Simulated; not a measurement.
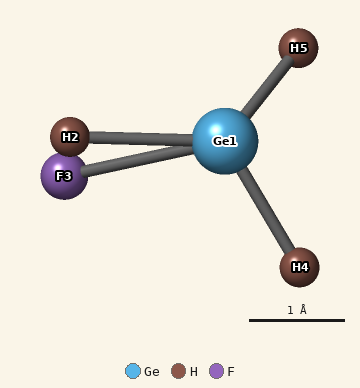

**Figure 1.** The starting structure (ball-and-stick view, seen at a tilt; atoms are numbered from 1 in the order of the input). Sticks mark near contacts.

# Run report: GeH₃F, molecular dynamics (part 1 of 4)

- system: GeH₃F
- method: RKS CAM-B3LYP/def2-SVP

It belongs to a series of runs on one base structure; here: dynamics from the highest image of the converged band. Figures and captions count atoms from 1; the log counts them from 0 in places.

The input
```yaml
crystal:
  periodic: [false, false, false]
  atoms:
    - { symbol: Ge, position_ang: [-0.257675, 0.0, 0.314902] }
    - { symbol: H, position_ang: [0.982515, 0.0, 1.385327] }
    - { symbol: F, position_ang: [1.754739, 0.0, 0.390589] }
    - { symbol: H, position_ang: [-0.581789, 1.221203, -0.579859] }
    - { symbol: H, position_ang: [-0.581789, -1.221203, -0.579859] }
basis:
  gaussian: { orbitals: def2-SVP }
hamiltonian:
  xc: cam_b3lyp
md:
  timestep: 0.5
  n_steps: 200
  ensemble: nve
  temperature: 300.0
  initial_velocities: maxwell_boltzmann
  seed: 10684
```

Hardware: 2 threads of Arm Neoverse V1, 24 GiB of memory available, shared host.

Launched with:
```bash
dft run input.yaml --threads 2 --pin off --max-ram 3072MiB --backend cpu --events-out ev --progress --plain --runs-dir out
```

Output
```
Engine: dft, aarch64-unknown-linux-gnu
Functional definition: CAM-B3LYP
  parameter alpha = 0.19
  parameter beta = 0.46
  parameter omega = 0.33/bohr
  parameter ac = 0.81
  exchange = (1 - alpha - beta)*b88_x + beta*b88_x_sr(omega) + alpha*exact_x + beta*exact_x_lr(omega)
  correlation = (1 - ac)*vwn5_c + ac*lyp_c
651 factors; integrals over basis functions are off by at most 3.7e-4 eV
176 factors; integrals over basis functions are off by at most 1.3e-6 eV
mean field evaluation 1: about -59272.9865 eV, gradient 3.5e1 eV
mean field evaluation 2: about -59268.0810 eV, gradient 6.6e1 eV
mean field evaluation 4: about -59274.9990 eV, gradient 2.0e0 eV
mean field evaluation 8: about -59275.0087 eV, gradient 4.9e-2 eV
mean field evaluation 16: about -59275.0088 eV, gradient 2.4e-5 eV
mean field -59275.00875529 eV, -2178.3163937128 hartree, gradient 2.4e-5 eV, S^2 0.000000; 0 other end points of the search recorded, 0 dependent functions left out
the calculation of the forces begins
reference -59275.00884949 eV, -2178.3163971746 hartree; 22, 22 occupied and 39, 39 virtual orbitals, 651 factors
md step     0: t =     0.00 fs  T =   300.0 K  F+E_penalty+E_count = -59275.00875529 eV  E_kin = 0.116334 eV  conserved = -59274.89242129 eV  (27 SCF iters)
these checks for a lower state are left out or cut short: starts, cluster_reference, orbital_swaps, neighbouring_geometries, increment
651 factors; integrals over basis functions are off by at most 3.6e-4 eV
176 factors; integrals over basis functions are off by at most 1.4e-6 eV
mean field -59275.00589564 eV, -2178.3162886227 hartree, gradient 5.9e-5 eV, S^2 0.000000; 0 other end points of the search recorded, 0 dependent functions left out
the calculation of the forces begins
reference -59275.00598982 eV, -2178.3162920837 hartree; 22, 22 occupied and 39, 39 virtual orbitals, 651 factors
md step     1: t =     0.50 fs  T =   292.7 K  F+E_penalty+E_count = -59275.00589564 eV  E_kin = 0.113490 eV  conserved = -59274.89240519 eV  (28 SCF iters)
[... from here on the SCF iterations and repeated set-up lines of each step are left out, up to the last step ...]
md step     2: t =     1.00 fs  T =   271.5 K  F+E_penalty+E_count = -59274.99762466 eV  E_kin = 0.105283 eV  conserved = -59274.89234146 eV  (27 SCF iters)
md step     3: t =     1.50 fs  T =   239.2 K  F+E_penalty+E_count = -59274.98498079 eV  E_kin = 0.092742 eV  conserved = -59274.89223887 eV  (28 SCF iters)
md step     4: t =     2.00 fs  T =   199.9 K  F+E_penalty+E_count = -59274.96963026 eV  E_kin = 0.077521 eV  conserved = -59274.89210917 eV  (28 SCF iters)
md step     5: t =     2.50 fs  T =   159.1 K  F+E_penalty+E_count = -59274.95366343 eV  E_kin = 0.061694 eV  conserved = -59274.89196993 eV  (28 SCF iters)
md step     6: t =     3.00 fs  T =   122.4 K  F+E_penalty+E_count = -59274.93930927 eV  E_kin = 0.047467 eV  conserved = -59274.89184201 eV  (28 SCF iters)
md step     7: t =     3.50 fs  T =    95.0 K  F+E_penalty+E_count = -59274.92860385 eV  E_kin = 0.036857 eV  conserved = -59274.89174661 eV  (25 SCF iters)
md step     8: t =     4.00 fs  T =    80.9 K  F+E_penalty+E_count = -59274.92306174 eV  E_kin = 0.031362 eV  conserved = -59274.89170022 eV  (25 SCF iters)
md step     9: t =     4.50 fs  T =    81.8 K  F+E_penalty+E_count = -59274.92341688 eV  E_kin = 0.031705 eV  conserved = -59274.89171158 eV  (25 SCF iters)
md step    10: t =     5.00 fs  T =    97.2 K  F+E_penalty+E_count = -59274.92948895 eV  E_kin = 0.037710 eV  conserved = -59274.89177893 eV  (25 SCF iters)
md step    11: t =     5.50 fs  T =   124.6 K  F+E_penalty+E_count = -59274.94021231 eV  E_kin = 0.048322 eV  conserved = -59274.89189032 eV  (28 SCF iters)
md step    12: t =     6.00 fs  T =   159.4 K  F+E_penalty+E_count = -59274.95382399 eV  E_kin = 0.061798 eV  conserved = -59274.89202615 eV  (28 SCF iters)
md step    13: t =     6.50 fs  T =   196.0 K  F+E_penalty+E_count = -59274.96817032 eV  E_kin = 0.076007 eV  conserved = -59274.89216347 eV  (27 SCF iters)
md step    14: t =     7.00 fs  T =   229.0 K  F+E_penalty+E_count = -59274.98106809 eV  E_kin = 0.088788 eV  conserved = -59274.89228039 eV  (28 SCF iters)
md step    15: t =     7.50 fs  T =   253.5 K  F+E_penalty+E_count = -59274.99065268 eV  E_kin = 0.098293 eV  conserved = -59274.89235924 eV  (27 SCF iters)
md step    16: t =     8.00 fs  T =   266.3 K  F+E_penalty+E_count = -59274.99566079 eV  E_kin = 0.103272 eV  conserved = -59274.89238838 eV  (28 SCF iters)
md step    17: t =     8.50 fs  T =   266.3 K  F+E_penalty+E_count = -59274.99561767 eV  E_kin = 0.103253 eV  conserved = -59274.89236445 eV  (27 SCF iters)
md step    18: t =     9.00 fs  T =   254.3 K  F+E_penalty+E_count = -59274.99090835 eV  E_kin = 0.098621 eV  conserved = -59274.89228764 eV  (28 SCF iters)
md step    19: t =     9.50 fs  T =   233.6 K  F+E_penalty+E_count = -59274.98274858 eV  E_kin = 0.090580 eV  conserved = -59274.89216809 eV  (27 SCF iters)
md step    20: t =    10.00 fs  T =   208.9 K  F+E_penalty+E_count = -59274.97303814 eV  E_kin = 0.081018 eV  conserved = -59274.89202004 eV  (28 SCF iters)
md step    21: t =    10.50 fs  T =   186.4 K  F+E_penalty+E_count = -59274.96412970 eV  E_kin = 0.072267 eV  conserved = -59274.89186267 eV  (27 SCF iters)
md step    22: t =    11.00 fs  T =   172.3 K  F+E_penalty+E_count = -59274.95852765 eV  E_kin = 0.066811 eV  conserved = -59274.89171619 eV  (27 SCF iters)
md step    23: t =    11.50 fs  T =   172.7 K  F+E_penalty+E_count = -59274.95856684 eV  E_kin = 0.066968 eV  conserved = -59274.89159905 eV  (27 SCF iters)
md step    24: t =    12.00 fs  T =   192.4 K  F+E_penalty+E_count = -59274.96612509 eV  E_kin = 0.074601 eV  conserved = -59274.89152361 eV  (27 SCF iters)
md step    25: t =    12.50 fs  T =   234.5 K  F+E_penalty+E_count = -59274.98243062 eV  E_kin = 0.090937 eV  conserved = -59274.89149375 eV  (28 SCF iters)
md step    26: t =    13.00 fs  T =   300.4 K  F+E_penalty+E_count = -59275.00800227 eV  E_kin = 0.116498 eV  conserved = -59274.89150461 eV  (27 SCF iters)
md step    27: t =    13.50 fs  T =   389.9 K  F+E_penalty+E_count = -59275.04272636 eV  E_kin = 0.151181 eV  conserved = -59274.89154486 eV  (28 SCF iters)
md step    28: t =    14.00 fs  T =   501.4 K  F+E_penalty+E_count = -59275.08603580 eV  E_kin = 0.194435 eV  conserved = -59274.89160105 eV  (27 SCF iters)
md step    29: t =    14.50 fs  T =   633.0 K  F+E_penalty+E_count = -59275.13713094 eV  E_kin = 0.245471 eV  conserved = -59274.89166037 eV  (30 SCF iters)
md step    30: t =    15.00 fs  T =   782.6 K  F+E_penalty+E_count = -59275.19518822 eV  E_kin = 0.303474 eV  conserved = -59274.89171441 eV  (30 SCF iters)
md step    31: t =    15.50 fs  T =   948.4 K  F+E_penalty+E_count = -59275.25951539 eV  E_kin = 0.367760 eV  conserved = -59274.89175560 eV  (31 SCF iters)
md step    32: t =    16.00 fs  T =  1129.2 K  F+E_penalty+E_count = -59275.32967034 eV  E_kin = 0.437890 eV  conserved = -59274.89178067 eV  (29 SCF iters)
md step    33: t =    16.50 fs  T =  1324.9 K  F+E_penalty+E_count = -59275.40555026 eV  E_kin = 0.513770 eV  conserved = -59274.89178043 eV  (29 SCF iters)
md step    34: t =    17.00 fs  T =  1536.3 K  F+E_penalty+E_count = -59275.48751022 eV  E_kin = 0.595766 eV  conserved = -59274.89174471 eV  (29 SCF iters)
md step    35: t =    17.50 fs  T =  1766.0 K  F+E_penalty+E_count = -59275.57649352 eV  E_kin = 0.684829 eV  conserved = -59274.89166486 eV  (29 SCF iters)
md step    36: t =    18.00 fs  T =  2018.0 K  F+E_penalty+E_count = -59275.67410727 eV  E_kin = 0.782559 eV  conserved = -59274.89154817 eV  (29 SCF iters)
md step    37: t =    18.50 fs  T =  2297.8 K  F+E_penalty+E_count = -59275.78246150 eV  E_kin = 0.891030 eV  conserved = -59274.89143181 eV  (26 SCF iters)
md step    38: t =    19.00 fs  T =  2610.3 K  F+E_penalty+E_count = -59275.90359375 eV  E_kin = 1.012208 eV  conserved = -59274.89138587 eV  (25 SCF iters)
md step    39: t =    19.50 fs  T =  2957.7 K  F+E_penalty+E_count = -59276.03844846 eV  E_kin = 1.146949 eV  conserved = -59274.89149992 eV  (26 SCF iters)
md step    40: t =    20.00 fs  T =  3336.5 K  F+E_penalty+E_count = -59276.18564862 eV  E_kin = 1.293809 eV  conserved = -59274.89183923 eV  (25 SCF iters)
md step    41: t =    20.50 fs  T =  3734.7 K  F+E_penalty+E_count = -59276.34063395 eV  E_kin = 1.448228 eV  conserved = -59274.89240569 eV  (26 SCF iters)
md step    42: t =    21.00 fs  T =  4132.8 K  F+E_penalty+E_count = -59276.49572958 eV  E_kin = 1.602613 eV  conserved = -59274.89311676 eV  (26 SCF iters)
md step    43: t =    21.50 fs  T =  4506.5 K  F+E_penalty+E_count = -59276.64134889 eV  E_kin = 1.747514 eV  conserved = -59274.89383442 eV  (27 SCF iters)
md step    44: t =    22.00 fs  T =  4831.4 K  F+E_penalty+E_count = -59276.76794189 eV  E_kin = 1.873525 eV  conserved = -59274.89441699 eV  (26 SCF iters)
md step    45: t =    22.50 fs  T =  5088.4 K  F+E_penalty+E_count = -59276.86793877 eV  E_kin = 1.973163 eV  conserved = -59274.89477551 eV  (26 SCF iters)
md step    46: t =    23.00 fs  T =  5266.2 K  F+E_penalty+E_count = -59276.93699494 eV  E_kin = 2.042114 eV  conserved = -59274.89488094 eV  (25 SCF iters)
md step    47: t =    23.50 fs  T =  5362.8 K  F+E_penalty+E_count = -59276.97434829 eV  E_kin = 2.079585 eV  conserved = -59274.89476280 eV  (26 SCF iters)
md step    48: t =    24.00 fs  T =  5384.3 K  F+E_penalty+E_count = -59276.98239590 eV  E_kin = 2.087918 eV  conserved = -59274.89447755 eV  (26 SCF iters)
md step    49: t =    24.50 fs  T =  5342.6 K  F+E_penalty+E_count = -59276.96584575 eV  E_kin = 2.071751 eV  conserved = -59274.89409464 eV  (26 SCF iters)
md step    50: t =    25.00 fs  T =  5253.1 K  F+E_penalty+E_count = -59276.93072329 eV  E_kin = 2.037045 eV  conserved = -59274.89367814 eV  (25 SCF iters)
md step    51: t =    25.50 fs  T =  5132.2 K  F+E_penalty+E_count = -59276.88345463 eV  E_kin = 1.990176 eV  conserved = -59274.89327861 eV  (24 SCF iters)
md step    52: t =    26.00 fs  T =  4995.6 K  F+E_penalty+E_count = -59276.83012456 eV  E_kin = 1.937191 eV  conserved = -59274.89293340 eV  (24 SCF iters)
md step    53: t =    26.50 fs  T =  4856.6 K  F+E_penalty+E_count = -59276.77594129 eV  E_kin = 1.883277 eV  conserved = -59274.89266398 eV  (24 SCF iters)
md step    54: t =    27.00 fs  T =  4725.5 K  F+E_penalty+E_count = -59276.72492570 eV  E_kin = 1.832447 eV  conserved = -59274.89247839 eV  (25 SCF iters)
md step    55: t =    27.50 fs  T =  4609.4 K  F+E_penalty+E_count = -59276.67980605 eV  E_kin = 1.787434 eV  conserved = -59274.89237218 eV  (25 SCF iters)
md step    56: t =    28.00 fs  T =  4512.3 K  F+E_penalty+E_count = -59276.64209683 eV  E_kin = 1.749766 eV  conserved = -59274.89233079 eV  (25 SCF iters)
md step    57: t =    28.50 fs  T =  4435.5 K  F+E_penalty+E_count = -59276.61232006 eV  E_kin = 1.719985 eV  conserved = -59274.89233528 eV  (25 SCF iters)
md step    58: t =    29.00 fs  T =  4378.6 K  F+E_penalty+E_count = -59276.59029577 eV  E_kin = 1.697928 eV  conserved = -59274.89236756 eV  (25 SCF iters)
md step    59: t =    29.50 fs  T =  4340.1 K  F+E_penalty+E_count = -59276.57542721 eV  E_kin = 1.683015 eV  conserved = -59274.89241263 eV  (25 SCF iters)
md step    60: t =    30.00 fs  T =  4318.1 K  F+E_penalty+E_count = -59276.56692840 eV  E_kin = 1.674466 eV  conserved = -59274.89246280 eV  (23 SCF iters)
md step    61: t =    30.50 fs  T =  4310.3 K  F+E_penalty+E_count = -59276.56395321 eV  E_kin = 1.671437 eV  conserved = -59274.89251649 eV  (24 SCF iters)
md step    62: t =    31.00 fs  T =  4314.4 K  F+E_penalty+E_count = -59276.56562817 eV  E_kin = 1.673051 eV  conserved = -59274.89257724 eV  (25 SCF iters)
md step    63: t =    31.50 fs  T =  4328.1 K  F+E_penalty+E_count = -59276.57100318 eV  E_kin = 1.678351 eV  conserved = -59274.89265226 eV  (25 SCF iters)
md step    64: t =    32.00 fs  T =  4348.3 K  F+E_penalty+E_count = -59276.57894560 eV  E_kin = 1.686195 eV  conserved = -59274.89275093 eV  (25 SCF iters)
md step    65: t =    32.50 fs  T =  4371.4 K  F+E_penalty+E_count = -59276.58800592 eV  E_kin = 1.695124 eV  conserved = -59274.89288168 eV  (25 SCF iters)
md step    66: t =    33.00 fs  T =  4392.3 K  F+E_penalty+E_count = -59276.59628315 eV  E_kin = 1.703230 eV  conserved = -59274.89305296 eV  (25 SCF iters)
md step    67: t =    33.50 fs  T =  4404.6 K  F+E_penalty+E_count = -59276.60130244 eV  E_kin = 1.708031 eV  conserved = -59274.89327139 eV  (24 SCF iters)
md step    68: t =    34.00 fs  T =  4400.4 K  F+E_penalty+E_count = -59276.59993235 eV  E_kin = 1.706393 eV  conserved = -59274.89353902 eV  (25 SCF iters)
md step    69: t =    34.50 fs  T =  4369.8 K  F+E_penalty+E_count = -59276.58837881 eV  E_kin = 1.694528 eV  conserved = -59274.89385069 eV  (25 SCF iters)
md step    70: t =    35.00 fs  T =  4301.7 K  F+E_penalty+E_count = -59276.56231004 eV  E_kin = 1.668124 eV  conserved = -59274.89418587 eV  (25 SCF iters)
md step    71: t =    35.50 fs  T =  4184.6 K  F+E_penalty+E_count = -59276.51720798 eV  E_kin = 1.622705 eV  conserved = -59274.89450340 eV  (24 SCF iters)
md step    72: t =    36.00 fs  T =  4008.2 K  F+E_penalty+E_count = -59276.44904340 eV  E_kin = 1.554310 eV  conserved = -59274.89473334 eV  (24 SCF iters)
md step    73: t =    36.50 fs  T =  3766.6 K  F+E_penalty+E_count = -59276.35537984 eV  E_kin = 1.460601 eV  conserved = -59274.89477910 eV  (24 SCF iters)
md step    74: t =    37.00 fs  T =  3461.6 K  F+E_penalty+E_count = -59276.23686976 eV  E_kin = 1.342341 eV  conserved = -59274.89452843 eV  (24 SCF iters)
md step    75: t =    37.50 fs  T =  3107.3 K  F+E_penalty+E_count = -59276.09885953 eV  E_kin = 1.204953 eV  conserved = -59274.89390639 eV  (24 SCF iters)
md step    76: t =    38.00 fs  T =  2732.0 K  F+E_penalty+E_count = -59275.95236454 eV  E_kin = 1.059422 eV  conserved = -59274.89294248 eV  (24 SCF iters)
md step    77: t =    38.50 fs  T =  2376.5 K  F+E_penalty+E_count = -59275.81339958 eV  E_kin = 0.921571 eV  conserved = -59274.89182842 eV  (24 SCF iters)
md step    78: t =    39.00 fs  T =  2086.2 K  F+E_penalty+E_count = -59275.69987785 eV  E_kin = 0.808976 eV  conserved = -59274.89090166 eV  (24 SCF iters)
md step    79: t =    39.50 fs  T =  1897.9 K  F+E_penalty+E_count = -59275.62645903 eV  E_kin = 0.735955 eV  conserved = -59274.89050364 eV  (24 SCF iters)
md step    80: t =    40.00 fs  T =  1827.5 K  F+E_penalty+E_count = -59275.59944908 eV  E_kin = 0.708663 eV  conserved = -59274.89078640 eV  (24 SCF iters)
md step    81: t =    40.50 fs  T =  1864.3 K  F+E_penalty+E_count = -59275.61456093 eV  E_kin = 0.722950 eV  conserved = -59274.89161074 eV  (24 SCF iters)
md step    82: t =    41.00 fs  T =  1976.2 K  F+E_penalty+E_count = -59275.65896437 eV  E_kin = 0.766329 eV  conserved = -59274.89263523 eV  (24 SCF iters)
md step    83: t =    41.50 fs  T =  2122.0 K  F+E_penalty+E_count = -59275.71639317 eV  E_kin = 0.822884 eV  conserved = -59274.89350913 eV  (25 SCF iters)
md step    84: t =    42.00 fs  T =  2265.3 K  F+E_penalty+E_count = -59275.77248371 eV  E_kin = 0.878454 eV  conserved = -59274.89402957 eV  (25 SCF iters)
md step    85: t =    42.50 fs  T =  2382.5 K  F+E_penalty+E_count = -59275.81803756 eV  E_kin = 0.923868 eV  conserved = -59274.89416956 eV  (25 SCF iters)
md step    86: t =    43.00 fs  T =  2464.4 K  F+E_penalty+E_count = -59275.84967021 eV  E_kin = 0.955653 eV  conserved = -59274.89401700 eV  (25 SCF iters)
md step    87: t =    43.50 fs  T =  2514.2 K  F+E_penalty+E_count = -59275.86864651 eV  E_kin = 0.974948 eV  conserved = -59274.89369871 eV  (25 SCF iters)
md step    88: t =    44.00 fs  T =  2541.9 K  F+E_penalty+E_count = -59275.87903120 eV  E_kin = 0.985704 eV  conserved = -59274.89332734 eV  (24 SCF iters)
md step    89: t =    44.50 fs  T =  2560.7 K  F+E_penalty+E_count = -59275.88598022 eV  E_kin = 0.993004 eV  conserved = -59274.89297592 eV  (24 SCF iters)
md step    90: t =    45.00 fs  T =  2583.6 K  F+E_penalty+E_count = -59275.89454744 eV  E_kin = 1.001862 eV  conserved = -59274.89268547 eV  (24 SCF iters)
md step    91: t =    45.50 fs  T =  2621.4 K  F+E_penalty+E_count = -59275.90900634 eV  E_kin = 1.016541 eV  conserved = -59274.89246583 eV  (24 SCF iters)
md step    92: t =    46.00 fs  T =  2682.7 K  F+E_penalty+E_count = -59275.93259795 eV  E_kin = 1.040280 eV  conserved = -59274.89231793 eV  (24 SCF iters)
md step    93: t =    46.50 fs  T =  2772.9 K  F+E_penalty+E_count = -59275.96750492 eV  E_kin = 1.075274 eV  conserved = -59274.89223119 eV  (24 SCF iters)
md step    94: t =    47.00 fs  T =  2895.4 K  F+E_penalty+E_count = -59276.01496412 eV  E_kin = 1.122769 eV  conserved = -59274.89219486 eV  (25 SCF iters)
md step    95: t =    47.50 fs  T =  3051.2 K  F+E_penalty+E_count = -59276.07540700 eV  E_kin = 1.183207 eV  conserved = -59274.89219997 eV  (25 SCF iters)
md step    96: t =    48.00 fs  T =  3239.8 K  F+E_penalty+E_count = -59276.14858697 eV  E_kin = 1.256347 eV  conserved = -59274.89224047 eV  (25 SCF iters)
md step    97: t =    48.50 fs  T =  3459.1 K  F+E_penalty+E_count = -59276.23367030 eV  E_kin = 1.341357 eV  conserved = -59274.89231342 eV  (25 SCF iters)
md step    98: t =    49.00 fs  T =  3705.4 K  F+E_penalty+E_count = -59276.32928359 eV  E_kin = 1.436865 eV  conserved = -59274.89241875 eV  (25 SCF iters)
md step    99: t =    49.50 fs  T =  3973.8 K  F+E_penalty+E_count = -59276.43352012 eV  E_kin = 1.540962 eV  conserved = -59274.89255838 eV  (24 SCF iters)
md step   100: t =    50.00 fs  T =  4258.0 K  F+E_penalty+E_count = -59276.54391689 eV  E_kin = 1.651182 eV  conserved = -59274.89273524 eV  (24 SCF iters)
md step   101: t =    50.50 fs  T =  4550.2 K  F+E_penalty+E_count = -59276.65741944 eV  E_kin = 1.764469 eV  conserved = -59274.89295090 eV  (24 SCF iters)
md step   102: t =    51.00 fs  T =  4840.8 K  F+E_penalty+E_count = -59276.77036186 eV  E_kin = 1.877158 eV  conserved = -59274.89320402 eV  (25 SCF iters)
md step   103: t =    51.50 fs  T =  5118.9 K  F+E_penalty+E_count = -59276.87849538 eV  E_kin = 1.985008 eV  conserved = -59274.89348704 eV  (25 SCF iters)
md step   104: t =    52.00 fs  T =  5372.5 K  F+E_penalty+E_count = -59276.97712024 eV  E_kin = 2.083342 eV  conserved = -59274.89377828 eV  (25 SCF iters)
md step   105: t =    52.50 fs  T =  5589.2 K  F+E_penalty+E_count = -59277.06140269 eV  E_kin = 2.167366 eV  conserved = -59274.89403622 eV  (25 SCF iters)
md step   106: t =    53.00 fs  T =  5757.8 K  F+E_penalty+E_count = -59277.12696109 eV  E_kin = 2.232752 eV  conserved = -59274.89420879 eV  (25 SCF iters)
md step   107: t =    53.50 fs  T =  5870.5 K  F+E_penalty+E_count = -59277.17069366 eV  E_kin = 2.276469 eV  conserved = -59274.89422489 eV  (25 SCF iters)
md step   108: t =    54.00 fs  T =  5925.4 K  F+E_penalty+E_count = -59277.19176768 eV  E_kin = 2.297733 eV  conserved = -59274.89403428 eV  (25 SCF iters)
```

The CAM-B3LYP/def2-SVP dynamics run behind this (5 atoms in its input) needed 3.3 min of wall time on 2 threads of Arm Neoverse V1. The machine was shared, and the program was a development build.
